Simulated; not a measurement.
**V$_{2}$SiN$_{2}$: density, localisation and related maps**

```xyz
5
Lattice="3.5500 0.0000 0.0000 0.0000 3.5500 0.0000 0.0000 0.0000 4.9309" Properties=species:S:1:pos:R:3 pbc="T T T"
V     0.0000    0.0000    1.2432
V     0.0000    0.0000    3.6876
Si    1.7750    1.7750    0.0000
N     0.0000    1.7750    0.0000
N     1.7750    0.0000    0.0000
```

Space group P4/mmm; a structure generated by program, which may or may not match a known phase; the SCF solution may not be the lowest one; the program warned that another magnetic order may lie lower; spin-polarised.

Method: DFT PBE, scalar-relativistic, plane waves, PAW.

In a PAW calculation such maps are meaningful between the atoms, not at the nuclei.

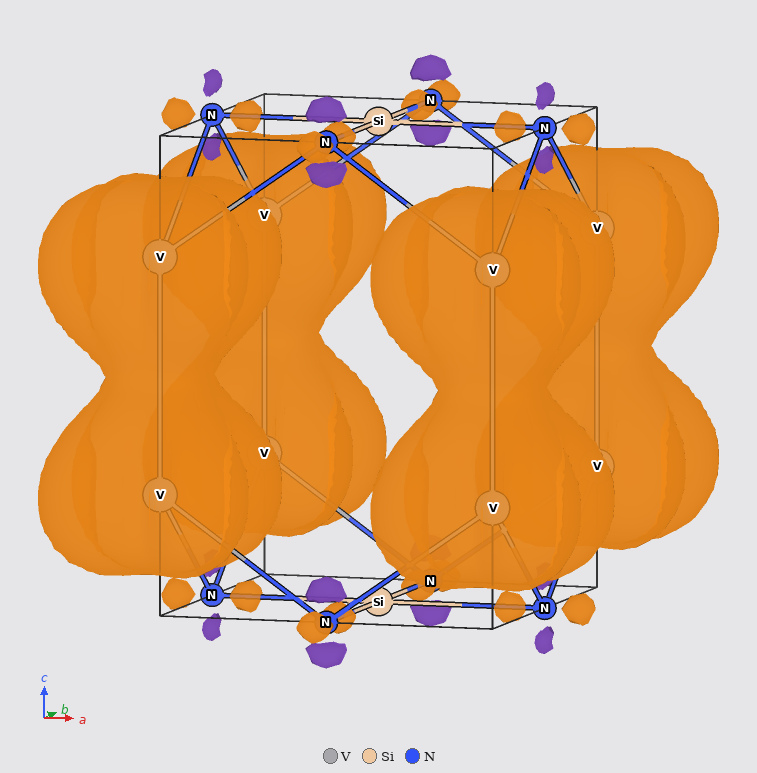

Figure 1. Isosurfaces of the magnetisation density (up minus down) at +0.04 (orange) and −0.04 e/Å³ (purple), seen slightly off an axis. Sticks mark near contacts.

Describe the spin distribution.

Answer. The spin density sits on V: +0.9 μB (×2) in one cell of 5 atoms: parallel moments (a ferromagnetic arrangement) in this solution. The cell of the calculation (5 atoms) carries 2.4 μB of net spin moment.

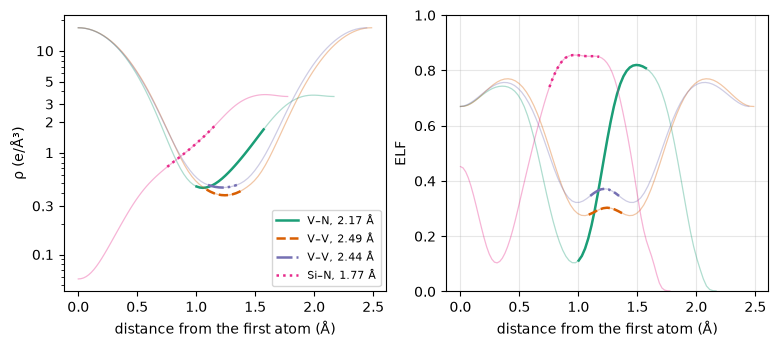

Figure 2. Valence pseudo-density and ELF along straight lines between neighbouring atoms. Thin, pale parts lie inside the atomic spheres.

Compare the contacts.

Answer. V–N (2.17 Å): ρ at the midpoint is about 0.46 e/Å³; the ELF peaks at about 0.80 in the valence shell of N, 0.7 Å from its nucleus, and is about 0.20 at the midpoint; no shared electron pair shows on this line.
V–V (2.49 Å): ρ at the midpoint is about 0.38 e/Å³; the ELF is about 0.30 at the midpoint.
V–V (2.44 Å): ρ at the midpoint is about 0.45 e/Å³; the ELF is about 0.35 at the midpoint.
Si–N (1.77 Å): ρ is about 0.96 e/Å³ halfway; the ELF peaks at about 0.85 between the atoms.

The PBE cell relaxation behind this (5 atoms in its input) took 71 s of wall time on one thread of Intel Xeon Platinum 8375C (Ice Lake), with a peak memory of 0.58 GiB. Launch command: `dft run input.yaml --threads 1 --pin off --max-ram 2560MiB --backend cpu --events-out ev --progress --plain --runs-dir out`. The host was shared, and the program was a development build.
